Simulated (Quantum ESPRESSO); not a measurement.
# Nd L₃-edge XANES of NdS2 (P4/nmm), part 2 of 3

What does one-electron theory with a core hole give for the Nd L₃ edge of NdS2 (P4/nmm)?

Quantum ESPRESSO 7.5; X-ray absorption near-edge structure, plane-wave PAW LDA, one-electron final states by a Lanczos continued fraction.

So far. Step 2 (The field without a hole): The mesh shows no gap, so the system is treated as a metal and the core electron is put at the Fermi level (neutral cell). Step 3 (Spectrum without a core hole, Nd atom 1): Main maxima below 30 eV (height): 4.6 eV (1.89) and 27.0 eV (0.79). At an L edge the dipole rule selects empty d (and weakly s) states on the absorber, and the strong line at the onset measures the empty part of its d band.

## 6. Supercell with XCH, Nd atom 1

Level of this step: plane-wave PAW DFT, LDA, scalar-relativistic, self-consistent field (Quantum ESPRESSO).

The holes are 5.7 Å apart. The excited electron is kept in the cell, where it fills the lowest empty states and screens the hole.

Contents of scf.in:

```
&control
   calculation='scf', prefix='x', pseudo_dir='../pp', outdir='tmp', tprnfor=.true.
/
&system
   ibrav=0, nat=12, ntyp=3, nbnd=58
   ecutwfc=40, ecutrho=230
   occupations='smearing', smearing='mv', degauss=0.015
/
&electrons
   conv_thr=1.2e-07, electron_maxstep=120
   mixing_beta=0.5
/
ATOMIC_SPECIES
Nd0 1.0 Nd.lda-spdn-kjpaw-2pch.UPF
Nd 1.0 Nd.lda-spdn-kjpaw.UPF
S 1.0 S.lda-nl-kjpaw.UPF
CELL_PARAMETERS angstrom
  -4.02200000 4.02200000 0.00000000
  -4.02200000 -4.02200000 0.00000000
  4.02200000 0.00000000 8.03100000
ATOMIC_POSITIONS crystal
Nd0  0.11350000 0.11350000 0.72700000
Nd   0.61350000 0.61350000 0.72700000
Nd   0.38650000 0.88650000 0.27300000
Nd   0.88650000 0.38650000 0.27300000
S    0.93200000 0.93200000 0.36400000
S    0.43200000 0.43200000 0.36400000
S    0.56800000 0.06800000 0.63600000
S    0.06800000 0.56800000 0.63600000
S    0.00000000 0.50000000 0.00000000
S    0.50000000 0.00000000 0.00000000
S    0.00000000 0.00000000 0.00000000
S    0.50000000 0.50000000 0.00000000
K_POINTS automatic
5 5 5 0 0 0
```

Command:

```console
$ OMP_NUM_THREADS=1 mpirun --oversubscribe --bind-to none -np 4 pw.x -nk 4 -in scf.in > scf.out
```

What it wrote:

```text
     [... banner and references ...]
[banner, memory and clock lines left out]
using ibrav=0 with symmetry is DISCOURAGED, use correct ibrav instead

     G-vector sticks info

     bravais-lattice index     =            0
     lattice parameter (alat)  =      10.7487  a.u.
     unit-cell volume          =    1753.3974 (a.u.)^3
     number of atoms/cell      =           12
     number of atomic types    =            3
     number of electrons       =        93.00
     number of Kohn-Sham states=           58
     kinetic-energy cutoff     =      40.0000  Ry
     charge density cutoff     =     230.0000  Ry
     scf convergence threshold =      1.2E-07
     mixing beta               =       0.5000
     number of iterations used =            8  plain     mixing
     Exchange-correlation= SLA  PZ   NOGX NOGC
                           (   1   1   0   0   0   0   0)

     celldm(1)=  10.748700  celldm(2)=   0.000000  celldm(3)=   0.000000
     celldm(4)=   0.000000  celldm(5)=   0.000000  celldm(6)=   0.000000

     crystal axes: (cart. coord. in units of alat)
               a(1) = (  -0.707107   0.707107   0.000000 )
               a(2) = (  -0.707107  -0.707107   0.000000 )
               a(3) = (   0.707107   0.000000   1.411928 )

     reciprocal axes: (cart. coord. in units 2 pi/alat)
               b(1) = ( -0.707107  0.707107  0.354126 )
               b(2) = ( -0.707107 -0.707107  0.354126 )
               b(3) = (  0.000000  0.000000  0.708251 )

     PseudoPot. #1 for Nd:     Pseudo is Projector augmented-wave + core cor, Zval = 12.0

     PseudoPot. #2 for Nd:     Pseudo is Projector augmented-wave + core cor, Zval = 11.0

[...]
End of self-consistent calculation

          k = 0.0000 0.0000 0.0000 (  7463 PWs)   bands (ev):

   -33.2450 -28.0154 -28.0000 -27.9708 -13.3106 -13.3106 -13.2934  -9.3151
    -9.2862  -9.2862  -9.1872  -9.1872  -9.0987  -9.0946  -9.0062  -9.0062
    -4.2631  -2.6009  -2.4901  -2.4901  -2.4876  -2.4072  -2.1130  -0.8912
     3.8495   3.9418   5.1021   5.3842   5.3842   5.6956   5.6956   5.9331
     6.5263   6.5263   6.9684   7.1256   7.1256   7.4316   7.5184   7.6495
     7.6495   8.3198   8.3198   9.1204   9.3045  10.3224  10.3224  11.1064
    11.1835  11.3620  11.5234  11.9437  12.0661  12.0661  12.4122  12.6063
    12.7947  13.0347

     [... bands of 17 further k-points ...]

     the Fermi energy is    10.0091 ev

!    total energy              =   -2452.60647682 Ry
     total all-electron energy =    -82840.612191 Ry
     estimated scf accuracy    <       0.00000006 Ry
     smearing contrib. (-TS)   =       0.00009657 Ry
     internal energy E=F+TS    =   -2452.60657339 Ry

     The total energy is F=E-TS. E is the sum of the following terms:
     one-electron contribution =       8.90030375 Ry
     hartree contribution      =      47.44067098 Ry
     xc contribution           =    -312.33790720 Ry
     ewald contribution        =    -411.88589422 Ry
     one-center paw contrib.   =   -1784.72374670 Ry

     convergence has been achieved in  10 iterations

     Forces acting on atoms (cartesian axes, Ry/au):

     atom    1 type  1   force =     0.00000000    0.00000000    0.03831919
     atom    2 type  2   force =     0.00000000    0.00000000    0.01063254
     atom    3 type  2   force =    -0.00000000    0.00000000   -0.01207010
[...]
atom   11 type  3   force =    -0.00972483    0.00000000   -0.01508832
     atom   12 type  3   force =     0.00972483   -0.00000000   -0.01508832

     Total force =     0.061610     Total SCF correction =     0.000255

     XML data file, charge density, pseudopotentials, collected wavefunctions
```

Wall time 49 s (4 MPI ranks of Arm Neoverse V2, shared host); peak memory 0.26 GiB; 3.3 min of CPU time.

Energy with the hole: -1127103.948 eV, cores included.

## 7. Spectrum with XCH, Nd atom 1

The Lanczos recursion gives the spectrum without computing empty bands; each polarisation needs a run of its own on the full k mesh. xe0 is set between filled and empty states, and states below it are cut, here at the Fermi level, which holds the excited electron. The file of filecore holds the core orbital, taken from the hole-free data set.

Contents of xspectra.in:

```
&input_xspectra
   calculation='xanes_dipole', edge='L3'
   prefix='x', outdir='tmp', xiabs=1, xe0=10.0091
   xonly_plot=.false., x_save_file='xanes.sav'
   xniter=3000, xcheck_conv=20, xerror=0.005
   xcoordcrys=.false., xepsilon(1)=1, xepsilon(2)=0, xepsilon(3)=0
/
&plot
   xnepoint=501, xemin=-10, xemax=70, terminator=.true., cut_occ_states=.true.
   xgamma=0.4
/
&pseudos
   filecore='../Nd.wfc'
/
&cut_occ
   cut_desmooth=0.1, cut_stepl=0.05, cut_stepu=0.05, cut_ierror=1e-5
/
5 5 5 0 0 0
```

xspectra_1.in, as its differences from xspectra.in of step 7:

```diff
@@ -5,3 +5,3 @@
    xniter=3000, xcheck_conv=20, xerror=0.005
-   xcoordcrys=.false., xepsilon(1)=1, xepsilon(2)=0, xepsilon(3)=0
+   xcoordcrys=.false., xepsilon(1)=0, xepsilon(2)=0, xepsilon(3)=1
 /
```

Command:

```console
$ OMP_NUM_THREADS=1 mpirun --oversubscribe --bind-to none -np 4 xspectra.x -nk 4 -in xspectra.in > xspectra.out
```

What it wrote:

```text
     [... banner and references ...]
Reading input_file

     calculation: xanes_dipole

     xepsilon  [cartesian coordinates]:   1.000000   0.000000   0.000000

     xonly_plot: FALSE
        => complete calculation: Lanczos + spectrum plot

     filecore (core-wavefunction file): ../Nd.wfc

     main plot parameters:
        cut_occ_states: TRUE
        gamma_mode:  constant
        -> using xgamma [eV]:  0.40
        xemin [eV]: -10.00
        xemax [eV]:  70.00
        xnepoint:  501
        xe0 [eV]:  10.009100 (energy zero read in input file)

     WARNING: variable ef_r is obsolete

                      Reading SCF save directory: x.save

     tmp/x.save/

     Exchange-correlation= PZ
                           (   1   1   0   0   0   0   0)

     G-vector sticks info

                           Getting the Fermi energy

     From SCF save directory:
        ehomo [eV]:   10.3629 (highest occupied level)
        elumo [eV]:   10.4120 (lowest occupied level)
        ef    [eV]:   10.3629

     -> ef (in eV) will be written in x_save_file

                           Energy zero of the spectrum

     -> ef will NOT be used as energy zero of the spectrum
       (because xe0 read in input file)

     G-vector sticks info

     bravais-lattice index     =            0
     lattice parameter (alat)  =      10.7487  a.u.
     unit-cell volume          =    1753.3974 (a.u.)^3
     number of atoms/cell      =           12
     number of atomic types    =            3
     number of electrons       =        93.00
     number of Kohn-Sham states=           58
     kinetic-energy cutoff     =      40.0000  Ry
     charge density cutoff     =     230.0000  Ry
     Exchange-correlation= PZ
                           (   1   1   0   0   0   0   0)

     celldm(1)=  10.748700  celldm(2)=   0.000000  celldm(3)=   0.000000
     celldm(4)=   0.000000  celldm(5)=   0.000000  celldm(6)=   0.000000

     crystal axes: (cart. coord. in units of alat)
               a(1) = (  -0.707107   0.707107   0.000000 )
               a(2) = (  -0.707107  -0.707107   0.000000 )
               a(3) = (   0.707107   0.000000   1.411928 )

     reciprocal axes: (cart. coord. in units 2 pi/alat)
               b(1) = ( -0.707107  0.707107  0.354126 )
               b(2) = ( -0.707107 -0.707107  0.354126 )
               b(3) = (  0.000000  0.000000  0.708251 )

     PseudoPot. #1 for Nd:     Pseudo is Projector augmented-wave + core cor, Zval = 12.0

     PseudoPot. #2 for Nd:     Pseudo is Projector augmented-wave + core cor, Zval = 11.0

     ../pp/S.lda-nl-kjpaw.UPF
     Pseudo is Projector augmented-wave + core cor, Zval =  6.0
     Shape of augmentation charge: PSQ
     Using radial grid of 1151 points,  4 beta functions with:
                l(1) =   0
                l(2) =   0
                l(3) =   1
                l(4) =   1
     Q(r) pseudized with 0 coefficients

     atomic species   valence    mass     pseudopotential
     Nd0              12.00     1.00000     Nd( 1.00)
     Nd               11.00     1.00000     Nd( 1.00)
     S                 6.00     1.00000     S ( 1.00)

      8 Sym. Ops. (no inversion) found

   Cartesian axes

     site n.     atom                  positions (alat units)
         1        Nd0    tau(   1) = (   0.3535534   0.0000000   1.0264717  )
         2        Nd     tau(   2) = (  -0.3535534   0.0000000   1.0264717  )
         3        Nd     tau(   3) = (  -0.7071068  -0.3535534   0.3854564  )
         4        Nd     tau(   4) = (  -0.7071068   0.3535534   0.3854564  )
         5        S      tau(   5) = (  -1.0606602  -0.0000000   0.5139418  )
         6        S      tau(   6) = (  -0.3535534  -0.0000000   0.5139418  )
         7        S      tau(   7) = (   0.0000000   0.3535534   0.8979862  )
         8        S      tau(   8) = (   0.0000000  -0.3535534   0.8979862  )
         9        S      tau(   9) = (  -0.3535534  -0.3535534   0.0000000  )
        10        S      tau(  10) = (  -0.3535534   0.3535534   0.0000000  )
        11        S      tau(  11) = (   0.0000000   0.0000000   0.0000000  )
        12        S      tau(  12) = (  -0.7071068   0.0000000   0.0000000  )

     number of k points=   125  Marzari-Vanderbilt smearing, width (Ry)=  0.0150

     Number of k-points >= 100: set verbosity='high' to print them.

     Dense  grid:   103089 G-vectors     FFT dimensions: (  54,  54,  81)

     Smooth grid:    59841 G-vectors     FFT dimensions: (  48,  48,  72)

     The potential is recalculated from file :
     tmp/x.save/charge-density

     Starting wfcs are   84 atomic wfcs
     Checking if some PAW data can be deallocated...

               Reading core wavefunction file for the absorbing atom

     ../Nd.wfc successfully read

                              Attributing the PAW radii
                     for the absorbing atom [units: Bohr radius]

        PAW proj 1: r_paw(l= 0)= 2.55  (1.5*r_cut)
        PAW proj 2: r_paw(l= 0)= 2.55  (1.5*r_cut)
        PAW proj 3: r_paw(l= 1)= 2.85  (1.5*r_cut)
        PAW proj 4: r_paw(l= 1)= 2.85  (1.5*r_cut)
        PAW proj 5: r_paw(l= 2)= 2.70  (1.5*r_cut)
        PAW proj 6: r_paw(l= 2)= 2.70  (1.5*r_cut)

        NB: The calculation will not necessary use all these r_paw values.
            - For a edge in the electric-dipole approximation,
              only the r_paw(l=1) values are used.
            - For a K edge in the electric-quadrupole approximation,
              only the r_paw(l=2) values are used.

            - For a L2 or L3 edge in the electric-quadrupole approximation,

              all projectors (s, p and d) are used.

                          Starting XANES calculation
                     in the electric dipole approximation
     Method of calculation based on the Lanczos recursion algorithm
        - STEP 1: Construction of a kpoint-dependent Lanczos basis,
          in which the Hamiltonian is tridiagonal (each 'iter'
          corresponds to the calculation of one more Lanczos vector)
        - STEP 2: Calculation of the cross-section as a continued fraction
          averaged over the k-points.

     ... Begin STEP 1 ...

        Radial transition matrix element(s) used in the calculation of the
        initial vector of the Lanczos basis (|tilde{phi}_abs> normalized)
l =  2    Radial matrix element proj. ( 1)=    0.00881510
l =  2    Radial matrix element proj. ( 2)=    0.01250230
l =  0    Radial matrix element proj. ( 1)=    0.00255922
l =  0    Radial matrix element proj. ( 2)=    0.00286470
NB: the    32 k-point are not all listed below because npool=  4

               Lanczos Number                 1  of            4

        |-------------------------------------------------------------
        ! k-point #     1:  ( 0.0000,  0.0000,  0.0000),  0.0160,   1
        |-------------------------------------------------------------
        |   Norm of the initial Lanczos vector: 0.68384700E-02
        |   Estimated error at iter     20:   1.00600778
        |   Estimated error at iter     40:   0.29642591
        |   Estimated error at iter     60:   0.27033372
        |   Estimated error at iter     80:   0.26342226
        |   Estimated error at iter    100:   0.19062373
[...]
!   => CONVERGED at iter    460 with error=  0.00471320
        |-------------------------------------------------------------
        ! k-point #     2:  ( 0.0000,  0.0000,  0.1417),  0.0160,   1
        |-------------------------------------------------------------
        |   Norm of the initial Lanczos vector: 0.68386332E-02
[...]
|   Estimated error at iter    500:   0.00964335
        |   Estimated error at iter    520:   0.00717981
        |   Estimated error at iter    540:   0.00785896
        !   => CONVERGED at iter    560 with error=  0.00280578
        |-------------------------------------------------------------
     [... 125 further k-points ...]
        ! k-point #    32:  (-0.2828, -0.0000,  0.2833),  0.0160,   1
        |-------------------------------------------------------------
        |   Norm of the initial Lanczos vector: 0.68386289E-02

     Results of STEP 1 successfully written in x_save_file
     x_save_file name:
     ->  xanes.sav
     x_save_file version:  2

     ... End STEP 1 ...

     ... Begin STEP 2 ...

     The spectrum is calculated using the following parameters:
        xe0 [eV]:   10.0091
        the occupied states are elimintate from the spectrum
        xemin [eV]: -10.00
        xemax [eV]:  70.00
        xnepoint:  501
        constant broadening parameter [eV]:    0.400
        Core level energy [eV]:  -6208.
         (from electron binding energy of neutral atoms in X-ray data booklet)

     Cross-section successfully written in xanes.dat

     ... End STEP 2 ...

                                END JOB XSpectra
```

It took 12 min on 4 MPI ranks; peak memory 0.15 GiB; 48 min of CPU time.

The Nd L₃ spectrum, Nd atom 1, excited-electron core hole (neutral cell) (energy from the energy zero of the input (xe0, at the border of filled and empty states); intensity scaled to a mean of 1 over the first 20 eV; folded afterwards to Lorentzian half width 1.82 eV; the points at xe0, where the cut of filled states can leave a spike, are interpolated; polarised curves are means over the symmetry-equivalent atoms):

```
E (eV)  isotropic  ε ⊥ c  ε ∥ c
  -2.0       0.55   0.56   0.54
  -0.5       1.11   1.12   1.08
   1.0       2.02   2.00   2.05
   2.5       2.15   2.11   2.22
   4.0       1.54   1.55   1.53
   5.5       1.01   1.02   0.98
   7.0       0.81   0.81   0.80
   8.5       0.79   0.78   0.79
  10.0       0.77   0.76   0.77
  11.5       0.70   0.70   0.70
  13.0       0.66   0.66   0.66
  14.5       0.65   0.65   0.65
  16.0       0.63   0.63   0.63
  17.5       0.64   0.64   0.65
  19.0       0.66   0.66   0.66
  20.5       0.67   0.68   0.66
  22.0       0.68   0.69   0.66
  23.5       0.71   0.72   0.69
  25.0       0.76   0.76   0.75
  26.5       0.75   0.74   0.77
  28.0       0.73   0.72   0.75
  29.5       0.73   0.72   0.74
  31.0       0.75   0.74   0.76
```

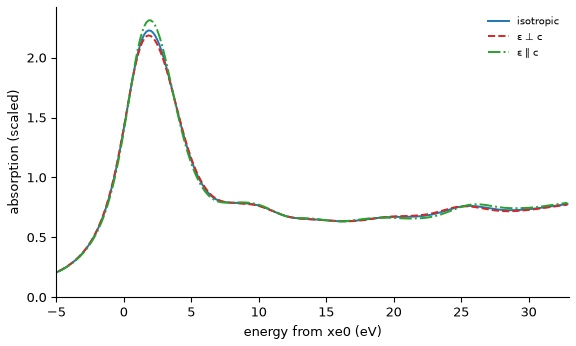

The Nd L₃ edge, Nd atom 1, excited-electron core hole (neutral cell): main maxima at 1.8 eV.

Main maxima below 30 eV (height): 1.8 eV (2.23). 

## 8. Spectrum with XCH, other settings, Nd atom 1

This attempt departs from the first core-hole run: cut_occ_states from yes to no.

xspectra.in: that of step 7 with these lines changed.

```diff
@@ -8,3 +8,3 @@
 &plot
-   xnepoint=501, xemin=-10, xemax=70, terminator=.true., cut_occ_states=.true.
+   xnepoint=501, xemin=-10, xemax=70, terminator=.true., cut_occ_states=.false.
    xgamma=0.4
@@ -17,2 +17,2 @@
 /
-5 5 5 0 0 0
+2 2 2 0 0 0
```

What it wrote:

```text
     [... banner and references ...]
Reading input_file

     calculation: xanes_dipole

     xepsilon  [cartesian coordinates]:   1.000000   0.000000   0.000000

     xonly_plot: FALSE
        => complete calculation: Lanczos + spectrum plot

     filecore (core-wavefunction file): ../Nd.wfc

     main plot parameters:
        cut_occ_states: FALSE
        gamma_mode:  constant
        -> using xgamma [eV]:  0.40
        xemin [eV]: -10.00
        xemax [eV]:  70.00
        xnepoint:  501
        xe0 [eV]:  10.009100 (energy zero read in input file)

[...]
x_save_file name:
     ->  xanes.sav
     x_save_file version:  2

     ... End STEP 1 ...

     ... Begin STEP 2 ...

     The spectrum is calculated using the following parameters:
        xe0 [eV]:   10.0091
        the occupied states are NOT eliminated from the spectrum
        xemin [eV]: -10.00
        xemax [eV]:  70.00
        xnepoint:  501
        constant broadening parameter [eV]:    0.400
        Core level energy [eV]:  -6208.
         (from electron binding energy of neutral atoms in X-ray data booklet)

     Cross-section successfully written in xanes.dat

     ... End STEP 2 ...

                                END JOB XSpectra
```

Run time: 52 s. Hardware: 4 MPI ranks; peak memory 0.15 GiB.

The run finished. A setting was moved off its sound value on purpose, so it serves as a test and not as the result.

The fault put into the input: transitions to filled states aren't cut.

This run also has another mesh (2×2×2 against 5×5×5), so the 5 % r.m.s. difference can't be laid on the changed setting alone. The highest intensity below 24 eV goes from 1.8 eV (2.23) to 1.7 eV (2.32).

```
E (eV)  first run  this run
  -2.0       0.55      0.80
  -0.5       1.11      1.23
   1.0       2.02      2.12
   2.5       2.15      2.14
   4.0       1.54      1.48
   5.5       1.01      0.99
   7.0       0.81      0.81
   8.5       0.79      0.82
  10.0       0.77      0.79
  11.5       0.70      0.71
  13.0       0.66      0.62
  14.5       0.65      0.59
  16.0       0.63      0.59
  17.5       0.64      0.62
  19.0       0.66      0.70
  20.5       0.67      0.72
  22.0       0.68      0.68
  23.5       0.71      0.66
  25.0       0.76      0.71
  26.5       0.75      0.75
  28.0       0.73      0.70
  29.5       0.73      0.67
  31.0       0.75      0.71
```

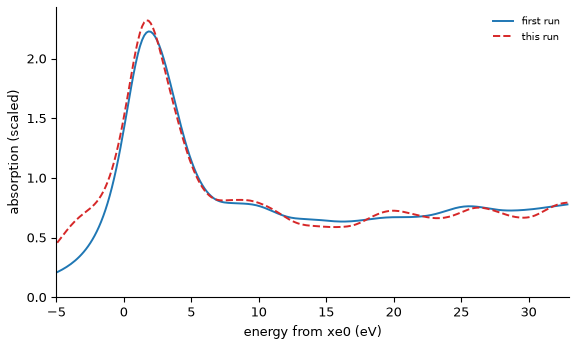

This run beside the first core-hole run.

## 9. Cell without a hole, the energy reference

The cell and mesh change for the next run, so it gets a reference energy of its own.

Contents of scf.in:

```
&control
   calculation='scf', prefix='x', pseudo_dir='../pp', outdir='tmp', tprnfor=.true.
/
&system
   ibrav=0, nat=6, ntyp=2, nbnd=28
   ecutwfc=40, ecutrho=230
   occupations='smearing', smearing='mv', degauss=0.015
/
&electrons
   conv_thr=6.0e-08, electron_maxstep=120
   mixing_beta=0.5
/
ATOMIC_SPECIES
Nd 1.0 Nd.lda-spdn-kjpaw.UPF
S 1.0 S.lda-nl-kjpaw.UPF
CELL_PARAMETERS angstrom
  4.02200000 0.00000000 0.00000000
  0.00000000 4.02200000 0.00000000
  0.00000000 0.00000000 8.03100000
ATOMIC_POSITIONS crystal
Nd   0.50000000 0.00000000 0.72700000
Nd   0.00000000 0.50000000 0.27300000
S    0.50000000 0.00000000 0.36400000
S    0.00000000 0.50000000 0.63600000
S    0.50000000 0.50000000 0.00000000
S    0.00000000 0.00000000 0.00000000
K_POINTS automatic
6 6 3 0 0 0
```

Command:

```console
$ OMP_NUM_THREADS=1 mpirun --oversubscribe --bind-to none -np 4 pw.x -nk 4 -in scf.in > scf.out
```

What it wrote:

```text
     [... banner and references ...]
[banner, memory and clock lines left out]
using ibrav=0 with symmetry is DISCOURAGED, use correct ibrav instead

     G-vector sticks info

     bravais-lattice index     =            0
     lattice parameter (alat)  =       7.6005  a.u.
     unit-cell volume          =     876.6987 (a.u.)^3
     number of atoms/cell      =            6
     number of atomic types    =            2
[...]
atom    2 type  1   force =     0.00000000    0.00000000    0.00591687
     atom    3 type  2   force =     0.00000000    0.00000000    0.00107409
     atom    4 type  2   force =     0.00000000    0.00000000   -0.00107409
     atom    5 type  2   force =     0.00000000    0.00000000    0.00000000
     atom    6 type  2   force =     0.00000000    0.00000000   -0.00000000

     Total force =     0.008504     Total SCF correction =     0.000055

     XML data file, charge density, pseudopotentials, collected wavefunctions
[key lines of the parts left out:]
!    total energy              =   -1227.01892217 Ry
the Fermi energy is     9.2562 ev
convergence has been achieved in  11 iterations
```

The job ended after 9.4 s (4 MPI ranks; peak memory 0.13 GiB).

[end of part 2 of 3]

[Banner, clock and machine lines of the logs are left out without a mark of their own.]

[Logs are printed without paths, hosts, clocks, repeated set-up lines and the standing remarks that a program may print on its own settings, such as how far it seeks lower states.]

[Hosts, paths, dates, database ids (printed as entryN), source tags and the programs' standing remarks are cut or masked in the printed files.]

[Lists of maxima count a maximum above −3 eV only where it reaches 4 % of the highest in the window and stands out from its surroundings by 2 % of it (1.5 % where it reaches 55 %); shoulders and weaker maxima are passed over, and of the rest the first, up to two pre-edge ones and the few strongest are named.]
